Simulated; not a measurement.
**Run report: RbAgBr₂, single-point calculation**

The run: single-point calculation of RbAgBr₂ (P4/mmm, 4 atoms in the cell). Method and program: DFT, HSE06, plane waves, PAW, no spin polarisation (unnamed code).

The structure was built on a prototype by a generator; it need not be a known phase. The geometry comes from this level: r2SCAN. Figures and captions count atoms from 1; the log counts them from 0 in places.

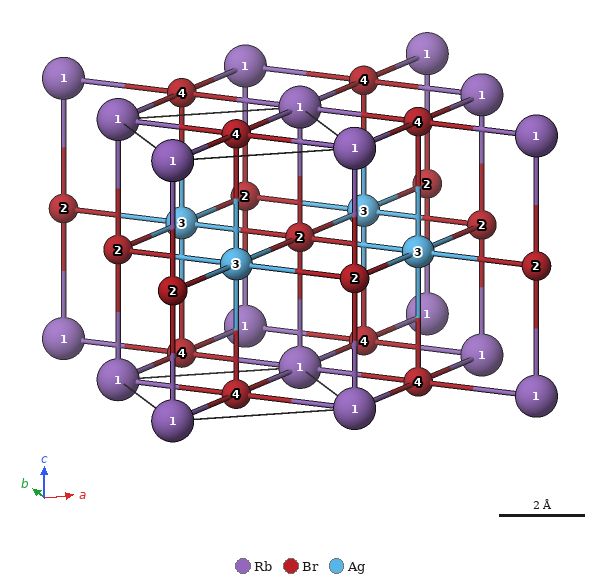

**Figure 1.** The structure (ball-and-stick view of the cell of the calculation, repeated 2 × 2 × 1, seen slightly off an axis; atoms are numbered from 1 in the order of the input). Near neighbours in the crystal (not all of them lie inside the picture): Rb has 6 Br at 3.18 to 3.19 Å; Br has 4 Ag at 3.19 Å and 2 Rb at 3.18 Å; Ag has 6 Br at 3.18 to 3.19 Å; Br has 2 Ag at 3.18 Å and 4 Rb at 3.19 Å.

Input:
```yaml
crystal:
  lattice:
    - [4.5179929797, 0.0, 0.0]
    - [0.0, 4.5179929797, 0.0]
    - [0.0, 0.0, 6.3563246931]
  atoms:
    - { symbol: Rb, position: [0.0, 0.0, 0.0] }
    - { symbol: Br, position: [0.0, 0.0, 0.5] }
    - { symbol: Ag, position: [0.5, 0.5, 0.5] }
    - { symbol: Br, position: [0.5, 0.5, 0.0] }
kpoints:
  mp_grid: { grid: [4, 4, 2] }
  band_path:
    path:
      - [0.0, 0.0, 0.0]
      - [0.0, 0.5, 0.0]
      - [0.5, 0.5, 0.0]
      - [0.0, 0.0, 0.5]
      - [0.0, 0.5, 0.5]
      - [0.5, 0.5, 0.5]
    npoints: 1
hamiltonian:
  xc: hse06
scf:
  occupations: { method: fixed }
  n_extra_bands: 5
output:
  forces: true
  stress: true
  eigenvalues: true
```

Hardware: 4 threads of Arm Neoverse V1, 24 GiB of memory available, shared host.

Run as:
```bash
dft run input.yaml --threads 4 --pin off --max-ram 5529MiB --backend cpu --events-out ev --progress --plain --runs-dir out
```

What the program printed:
```
Warning: output.stress: scf.convergence.dr2_threshold = 1e-7 eV (the SCF's general default) is looser than the 4e-10 eV advised for a printed stress (1e-10 eV for each atom of the cell: 4). What an SCF threshold leaves in a stress goes as its square root, and in the free energy as the threshold itself, and one threshold admits the most on a small cell: of the crystals measured, under no hybrid functional and no lock of the moments, on runs that ended without the residual-converged pass, on stresses that held no estimate of that error, the worst erred by over 100 MPa in a component at 1e-7 eV an atom and by under 5 at 1e-10. Set scf.convergence.dr2_threshold to 4e-10 eV or tighter. The threshold is an SCF's pass mark: one that does not reach it within its budget of iterations ends unconverged, or closes short of it on a stop that the run arms, and scf.convergence.dr2_threshold's page says what that costs each kind of run
Warning: output.stress: scf.exx.energy_threshold = 1e-6 eV is looser than the 4e-8 eV advised for a stress under a hybrid functional (1e-8 eV for each atom of the cell: 4). Every SCF of the exchange loop can meet its threshold on dr2 while the loop round them stops early: no threshold on dr2 bounds what that leaves in the stress. Set scf.exx.energy_threshold to 4e-8 eV or tighter. The threshold is the loop's pass mark: a loop that does not reach it within its budget of cycles ends unconverged, and scf.exx.energy_threshold's page has the law
scf.n_extra_bands = 5 over 21 filled bands (N_el = 42.0): the run solves 26 bands
Engine: dft, aarch64-unknown-linux-gnu
Pseudopotentials: kind: paw
Pseudopotential: Rb, paw, valence charge 9, recommended cutoff 420 eV (normal), Rb.paw
Pseudopotential: Br, paw, valence charge 7, recommended cutoff 420 eV (normal), Br.paw
Pseudopotential: Ag, paw, valence charge 19, recommended cutoff 420 eV (normal), Ag.paw
Functional definition: HSE06
  parameter a = 0.25
  parameter omega = 0.11/bohr
  exchange = pbe_x - a*pbe_x_sr(omega) + a*exact_x_sr(omega)
  correlation = pbe_c
davidson cushion auto → on  (no smearing: the cushion is to keep the highest requested band from converging to the state above it; pin scf.eigensolver.cushion to override)
Crystal: 4 atoms, lattice volume = 129.747 Å³
Basis set: ecut = 420 eV, 2509 PW (Γ), exchange–correlation on 64×64×90 points (8 copies of the dense FFT grid, shifted against one another)
Bands: 26, of which v1, the nominal top of the filled ones, is band 21 counted from 1 (20 counted from 0)
Symmetry: 16 space group operations
Space group: P4/mmm (ITA 123), of the structure as read, at distance tolerance 5.1e-5 Å
k-points: 12 of 32
Non-local potential: Rb, projectors of the file, l = 0: 3, l = 1: 2, l = 2: 2
Non-local potential: Br, projectors of the file, l = 0: 2, l = 1: 2, l = 2: 2
Non-local potential: Ag, projectors of the file, l = 0: 3, l = 1: 2, l = 2: 2, l = 3: 1
PAW form: soft (Blöchl's): semilocal exchange-correlation on the pseudo side does not see the compensation charge
PAW frozen core: Rb, regenerated for the run's functional, and the local potential with it (the file was generated under x = pbe(κ = 0.804, μ = 0.2195149727645171), c = pbe(β = 0.06672455060314922))
PAW frozen core: Br, regenerated for the run's functional, and the local potential with it (the file was generated under x = pbe(κ = 0.804, μ = 0.2195149727645171), c = pbe(β = 0.06672455060314922))
PAW frozen core: Ag, regenerated for the run's functional, and the local potential with it (the file was generated under x = pbe(κ = 0.804, μ = 0.2195149727645171), c = pbe(β = 0.06672455060314922))
PAW one-centre angular grid: Rb, 110 points (default); XC on 64 Gauss nodes
PAW one-centre angular grid: Br, 110 points (default); XC on 64 Gauss nodes
PAW one-centre angular grid: Ag, 590 points (default); XC on 96 Gauss nodes
Initial density: superposition of atomic densities (neutral atoms: chi_scale 0, normalization atom), corrected by the library's trained network
Initial wavefunctions: pseudopotential atomic-orbital guess
Functional: x = pbe(κ = 0.804, μ = 0.2195149727645171), c = pbe(β = 0.06672455060314922), warm-up for x = pbe(κ = 0.804, μ = 0.2195149727645171) + 0.25 (exact − pbe) at short range (hse, ω = 0.20786987370883472 Å⁻¹), c = pbe(β = 0.06672455060314922); HSE06 as pw.x's `hse` composes it (authors' and Libxc's form: `xc: wpbeh`)
SCF iter   1: F=—  HF=-16427.821328 eV  |F-HF|=—  |Δ(HF+E_count)|=         —  Δρ=1.75e-3  dr2=5.05e-3  ethr=1.77e-3  ⟨swp⟩=9.8  Hψ=1420  notcnv=0
preconditioner: auto → none  [insulator: Δε(μ)=1.162 eV  Ē_g=10.393 eV  n_scr=28 (ndim 8)  ℏωp=18.4 eV  f_vac=0.059]
iter 2 solved again at ethr=5.61e-7 eV; its pass at ethr=1.20e-5 eV (dr2=2.36e-4 eV) is discarded
SCF iter   2: F=—  HF=-16427.820926 eV  |F-HF|=—  |Δ(HF+E_count)|=   4.01e-4  Δρ=4.72e-4  dr2=2.37e-4  ethr=5.61e-7  ⟨swp⟩=3.4  Hψ=1794  notcnv=0  defer=4
SCF iter   3: F=-16427.820911 eV  HF=-16427.820900 eV  |F-HF|=1.03e-5  |Δ(HF+E_count)|=   2.57e-5  Δρ=1.58e-4  dr2=2.36e-5  ethr=5.61e-7  ⟨swp⟩=3.6  Hψ=860  notcnv=0  defer=1
SCF 1 stopped early in 3 iterations: F = -16427.820911 eV  dr2 = 2.36e-5
  greatest PAW one-centre occupation: 1.000 electrons in one spin orbital (limit 2), on the Ag atom at site 2 (counted from 0), in its partial waves of l = 0
Initial density: handed on by an earlier stage of this run
Initial wavefunctions: those handed on with the density
Functional: x = pbe(κ = 0.804, μ = 0.2195149727645171) + 0.25 (exact − pbe) at short range (hse, ω = 0.20786987370883472 Å⁻¹), c = pbe(β = 0.06672455060314922); HSE06 as pw.x's `hse` composes it (authors' and Libxc's form: `xc: wpbeh`)
Exchange kernel: α = 0.2500, screened, ω = 0.2079 Å⁻¹, Wigner–Seitz truncation, v(0) = 1026.4554 eV·Å³, q-mesh 4×4×2, nearest image of the exchange supercell L = 12.71 Å, pair-density grid 24×24×30, without the augmentation charges, whose exchange is taken in its separable form by FFT convolution over the k-point mesh (sized by the pseudopotential files, 32×32×45 at the most), smooth part of the exact exchange by density-matrix convolution
Frozen-core exchange: fock
SCF iter   1: F=—  HF=-16437.721206 eV  |F-HF|=—  |Δ(HF+E_count)|=         —  Δρ=5.99e-3  dr2=4.82e-2  ethr=5.61e-7  ⟨swp⟩=7.8  Hψ=1671  notcnv=0
preconditioner: auto → none  [insulator: Δε(μ)=2.509 eV  Ē_g=12.183 eV  n_scr=28 (ndim 8)  ℏωp=18.4 eV  f_vac=0.059]
SCF iter   2: F=—  HF=-16437.708018 eV  |F-HF|=—  |Δ(HF+E_count)|=   1.32e-2  Δρ=2.25e-3  dr2=5.20e-3  ethr=5.61e-7  ⟨swp⟩=4.9  Hψ=1235  notcnv=0
SCF iter   3: F=—  HF=-16437.719356 eV  |F-HF|=—  |Δ(HF+E_count)|=   1.13e-2  Δρ=1.44e-3  dr2=2.44e-3  ethr=5.61e-7  ⟨swp⟩=4.4  Hψ=1175  notcnv=0
SCF iter   4: F=—  HF=-16437.718729 eV  |F-HF|=—  |Δ(HF+E_count)|=   6.27e-4  Δρ=4.10e-4  dr2=1.79e-4  ethr=5.61e-7  ⟨swp⟩=3.8  Hψ=961  notcnv=0
SCF iter   5: F=—  HF=-16437.718967 eV  |F-HF|=—  |Δ(HF+E_count)|=   2.37e-4  Δρ=1.71e-4  dr2=4.17e-5  ethr=3.61e-7  ⟨swp⟩=3.3  Hψ=821  notcnv=0
SCF iter   6: F=-16437.718956 eV  HF=-16437.718955 eV  |F-HF|=1.18e-6  |Δ(HF+E_count)|=   1.19e-5  Δρ=2.06e-5  dr2=2.48e-6  ethr=9.41e-8  ⟨swp⟩=3.0  Hψ=790  notcnv=0
SCF 2 stopped early in 6 iterations: F = -16437.718956 eV  dr2 = 2.48e-6
  greatest PAW one-centre occupation: 1.001 electrons in one spin orbital (limit 2), on the Ag atom at site 2 (counted from 0), in its partial waves of l = 1
hybrid outer 1: dexx = +1.460e-2 eV, tail = 3.00e-5 eV
Exchange kernel: α = 0.2500, screened, ω = 0.2079 Å⁻¹, Wigner–Seitz truncation, v(0) = 1026.4554 eV·Å³, q-mesh 4×4×2, nearest image of the exchange supercell L = 12.71 Å, pair-density grid 24×24×30, without the augmentation charges, whose exchange is taken in its separable form by FFT convolution over the k-point mesh (sized by the pseudopotential files, 32×32×45 at the most), smooth part of the exact exchange by density-matrix convolution
Frozen-core exchange: fock
SCF iter   1: F=—  HF=-16437.719431 eV  |F-HF|=—  |Δ(HF+E_count)|=         —  Δρ=3.95e-5  dr2=6.73e-7  ethr=3.57e-7  ⟨swp⟩=3.0  Hψ=874  notcnv=0
preconditioner: auto → none  [insulator: Δε(μ)=2.518 eV  Ē_g=12.140 eV  n_scr=28 (ndim 8)  ℏωp=18.4 eV  f_vac=0.066]
SCF iter   2: F=—  HF=-16437.719430 eV  |F-HF|=—  |Δ(HF+E_count)|=   1.10e-7  Δρ=1.25e-5  dr2=9.85e-8  ethr=1.54e-9  ⟨swp⟩=3.8  Hψ=908  notcnv=0
SCF iter   3: F=—  HF=-16437.719430 eV  |F-HF|=—  |Δ(HF+E_count)|=   1.92e-8  Δρ=3.08e-6  dr2=2.92e-8  ethr=1.68e-10  ⟨swp⟩=3.0  Hψ=854  notcnv=0
SCF iter   4: F=-16437.719431 eV  HF=-16437.719431 eV  |F-HF|=6.10e-9  |Δ(HF+E_count)|=   1.51e-7  Δρ=2.19e-6  dr2=8.54e-9  ethr=1.78e-11  ⟨swp⟩=4.8  Hψ=1053  notcnv=0  defer=2
SCF 3 converged in 4 iterations: F = -16437.719431 eV  dr2 = 8.54e-9
  Residual-converged pass: ⟨swp⟩=2.6  Hψ=601  notcnv=0  max |occ|·‖R‖ = 2.4e-6 eV (tolerance 2.4e-6 eV)  dr2=8.52e-9  dr2_onsite=4.59e-10  max |Δocc| = 0.0e0
```

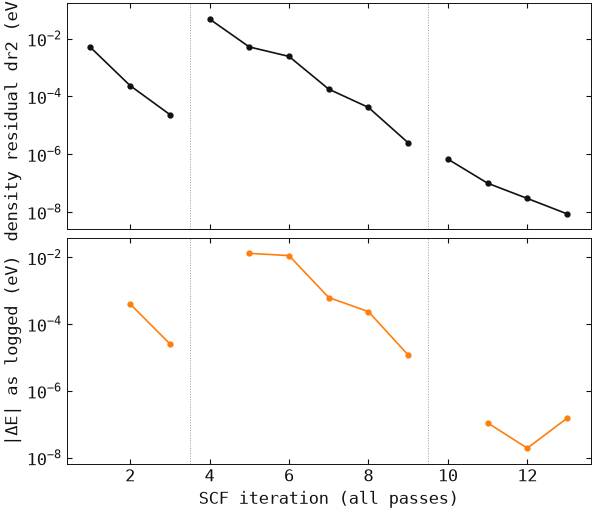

**Figure 2.** Convergence of the self-consistent field: density residual dr2 and size of the energy change against the SCF iteration. The run starts with a semilocal functional; after that each stretch between dotted lines is one SCF of the hybrid functional between two exact rebuilds of the exchange operator by the outer loop. Early passes are stopped at a loose threshold. The passes take 3, 6 and 4 iterations.

```
hybrid outer 2: dexx = +4.305e-7 eV, tail = 3.82e-8 eV, Δε = 1.60e-3 eV (about 5.47e-5 eV left of the loop's levels)
the search or the solves at the SCF's close seem to have found levels that the self-consistency loop had missed (the run counts 1). By its estimate they hold under 1e-12 electrons; where the run keeps them, the occupations were computed again with them
NSCF: frozen V_eff on 6 k-points
hybrid SCF converged: 2 outer / 10 inner (+3 warm-up), last move |dexx| = 4.31e-7 eV, tail = 3.82e-8 eV
Stability not checked: this state was not tested for a lower state beside it, because the functional holds exact exchange (a hybrid, or Hartree-Fock), whose exchange loop this test does not read (fock_operator; see scf.lower_state_search)
Free energy (F): -16437.719431 eV
Frozen-core exchange: fock
Harris-Foulkes:  -16437.719431 eV  (|F-HF|=6.10e-9)
Internal energy: -16437.719431 eV  (E = F + TS)
E sigma→0 (E₀):  -16437.719431 eV
Fermi energy:    2.717774 eV
--- Per-component energies (eV) ---
  E_band       = -615.184392
  E_kinetic    = 989.876364
  E_local      = -4754.859687  (includes V_loc(G=0)·N_el)
  E_nonlocal   = 398.774901
  E_hartree    = 1946.864377
  E_xc         = -667.710350
  E_vxc        = -459.606331  (∫ρ·V_xc dr)
  E_exx        = -126.817475  (= α·E_x^exact, valence–valence)
  E_paw        = -11076.283997  (= ΣΔE_a)
  E_vpaw       = -429.464922  (= ΣTr[D̂ρ^β])
  E_aug_tail   = 0.000313  (compensation charges beyond the density's cutoff)
  E_ewald      = -3145.889495
  E_core_change = -1.674384  (= ΣΔE_core)
  E_smearing   = -0.000000  (= −TS)
  E_closure    = -0.000000  (closes the sum)
  Σ components = -16437.719431   (vs F -16437.719431, Δ=3.64e-12)
--- Forces (eV/Å), atoms counted from 1 ---
  atom   1  Rb     0.00000000     0.00000000     0.00000000
  atom   2  Br     0.00000000     0.00000000     0.00000000
  atom   3  Ag     0.00000000     0.00000000     0.00000000
  atom   4  Br     0.00000000     0.00000000     0.00000000
  max |Σ_I F_I| component: 1.97e-31 eV/Å
--- Stress (GPa, compression-positive) ---
        0.674606       0.000000       0.000000
        0.000000       0.674606       0.000000
        0.000000       0.000000       0.717758
  P = ⅓ Tr σ = 0.6890 GPa (6.890 kbar)
--- Band table (eV; the first three rows and the last of 12) ---
  k-point 0: bands = ["-91.1160", "-53.3587", "-53.3575", "-53.3575", "-23.4334", "-11.5131", "-11.2899", "-6.6157", "-6.4657", "-6.4657", "0.0253", "0.0936", "0.1463", "0.1513", "0.1513", "0.9786", "1.5585", "1.5585", "2.0784", "2.1286", "2.1286", "5.2360", "9.4008", "10.2332", "11.8410", "11.8410"]
  k-point 1: bands = ["-91.1160", "-53.3589", "-53.3575", "-53.3575", "-23.4327", "-11.5533", "-11.3098", "-6.4631", "-6.4631", "-6.3396", "-0.4190", "0.0262", "0.0938", "0.1141", "0.1141", "1.0498", "1.5773", "1.5773", "1.5960", "2.1353", "2.1353", "6.7847", "9.4561", "9.5599", "11.6531", "11.9292"]
  k-point 2: bands = ["-91.1160", "-53.3587", "-53.3575", "-53.3575", "-23.4276", "-11.4762", "-11.3461", "-6.5986", "-6.4234", "-6.3674", "-0.2256", "-0.1698", "0.0777", "0.1299", "0.1559", "1.0958", "1.2177", "1.4971", "1.7514", "2.0435", "2.2061", "6.4372", "10.1836", "10.9470", "11.0403", "11.9742"]
  k-point 11: bands = ["-91.1160", "-53.3588", "-53.3575", "-53.3575", "-23.4122", "-11.4444", "-11.2667", "-6.6829", "-6.6829", "-6.2970", "-0.3896", "0.0553", "0.0553", "0.2041", "0.2406", "0.7954", "0.7954", "1.2999", "1.7645", "1.9095", "1.9095", "7.4779", "10.4323", "10.4323", "10.9348", "12.3699"]
```

File bands.tsv:
```
# k_distance	band_0	band_1	band_2	band_3	band_4	band_5	band_6	band_7	band_8	band_9	band_10	band_11	band_12	band_13	band_14	band_15	band_16	band_17	band_18	band_19	band_20	band_21	band_22	band_23	band_24	band_25
# fermi_ev = 2.717774
# lock_threshold_ev = 1e-6
# [0, 0, 0] at k_distance = 0.000000
# [0, 0.5, 0] at k_distance = 0.695351
# [0.5, 0.5, 0] at k_distance = 1.390703
# [0, 0, 0.5] at k_distance = 2.491297
# [0, 0.5, 0.5] at k_distance = 3.186648
# [0.5, 0.5, 0.5] at k_distance = 3.881999
# levels_relative_to = fermi_ev
# free_energy_ev = -16437.719431
# largest_residual_norms_ev = 7.274e-4 7.386e-5 8.603e-5 8.647e-5 8.982e-5 2.982e-4 2.523e-4 4.912e-4 4.847e-4 5.633e-4 2.518e-3 2.517e-3 2.091e-3 2.842e-3 3.440e-3 2.426e-3 1.289e-3 1.075e-3 1.130e-3 9.107e-4 8.302e-4 5.140e-4 3.778e-3 1.312e-3 1.008e-3 9.358e-4
0.000000	-93.833768	-56.076474	-56.075232	-56.075232	-26.151204	-14.230880	-14.007680	-9.333488	-9.183460	-9.183460	-2.692477	-2.624153	-2.571467	-2.566467	-2.566467	-1.739175	-1.159293	-1.159293	-0.639335	-0.589208	-0.589208	2.518248	6.683000	7.515472	9.123263	9.123263
0.695351	-93.833769	-56.076519	-56.075340	-56.075259	-26.139606	-14.147172	-14.128256	-9.299112	-9.097710	-8.982066	-3.198635	-3.163329	-2.700733	-2.557318	-2.530926	-1.740506	-1.650501	-1.511945	-1.175049	-0.716058	-0.090022	5.402433	6.415107	7.759849	8.875518	9.602767
1.390703	-93.833769	-56.076488	-56.075236	-56.075236	-26.130672	-14.095184	-13.995659	-9.404426	-9.404426	-9.275741	-2.618629	-2.618629	-2.562682	-2.514052	-2.477297	-1.938560	-1.938560	-1.339293	-0.793588	-0.793588	-0.776078	3.356073	7.036482	7.036482	9.162182	9.675199
2.491297	-93.833798	-56.076648	-56.075242	-56.075242	-26.150457	-14.271068	-14.027551	-9.180902	-9.180902	-9.057341	-3.136771	-2.691568	-2.623930	-2.603626	-2.603626	-1.668013	-1.140424	-1.140424	-1.121724	-0.582486	-0.582486	4.066944	6.738307	6.842154	8.935318	9.211387
3.186648	-93.833792	-56.076657	-56.075324	-56.075249	-26.138884	-14.196207	-14.135910	-9.094733	-9.029727	-8.977833	-3.227686	-3.172304	-3.074113	-2.923290	-2.620098	-2.278924	-1.601878	-1.194763	-1.068447	-0.116564	0.000000	5.933852	6.569382	6.597700	8.350999	9.979351
3.881999	-93.833793	-56.076622	-56.075225	-56.075225	-26.129968	-14.162196	-13.984452	-9.400692	-9.400692	-9.014766	-3.107379	-2.662517	-2.662517	-2.513635	-2.477209	-1.922325	-1.922325	-1.417923	-0.953272	-0.808292	-0.808292	4.760164	7.714523	7.714523	8.217047	9.652115
```

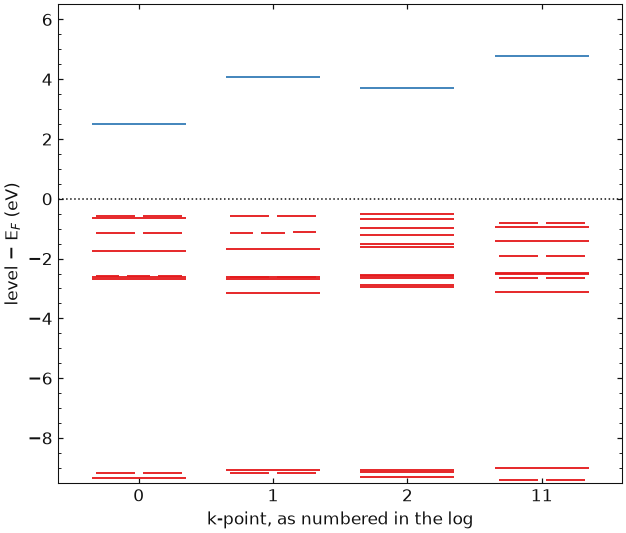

**Figure 3.** Kohn–Sham levels near the Fermi level (dotted) at the few k-points that the log prints; levels within 0.02 eV of each other stand side by side. Among these points the highest filled and lowest empty levels are 3.03 eV apart; the gap on the full mesh, 2.52 eV, has an edge at a point that isn't printed.

Key numbers:

| quantity | value |
| --- | --- |
| outcome | converged |
| space group (tolerance 0.01 Å) | P4/mmm (123) |
| electrons treated | 42 |
| free energy | −16437.7194 eV |
| Fermi energy | 2.718 eV |
| gap on the k-point mesh | 2.52 eV |
| pressure | 0.69 GPa |
| largest force (length of the vector) | under 0.001 eV/Å |
| wall time | 30 s (CPU time 1.8 min) |
| peak memory | 1.6 GiB |

Warnings of the run: the exchange loop's threshold is looser than advised for the stress; the SCF threshold is looser than advised for the printed stress.
